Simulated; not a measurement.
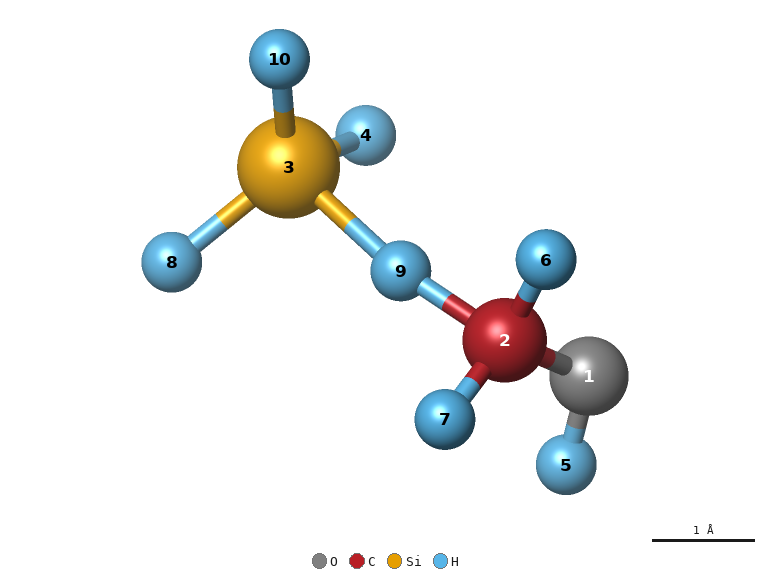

The view is orthographic, and the bar gives the scale. Charge +1, singlet. The geometry was computed by an optimisation with PBE-D4/def2-SVP. No frequency run is at hand to confirm it as a minimum.

Reconstruct the coordinates (Å) as seen: x to the right, y up, z towards the viewer, origin at the mean of the atomic positions.

```xyz
10
CH7OSi
O    1.71  -0.99  -0.29
C    0.88  -0.64   0.67
Si  -1.26   1.07  -0.52
H   -0.49   1.38  -1.77
H    1.49  -1.87  -0.67
H    1.29   0.16   1.32
H    0.29  -1.42   1.19
H   -2.41   0.13  -0.65
H   -0.15   0.05   0.20
H   -1.35   2.14   0.52
```

Run time: a run of the calculation behind this (10 atoms in its input) took 45 s of wall time on 2 threads of Arm Neoverse V2. The host was shared with other jobs. The program was a development build.
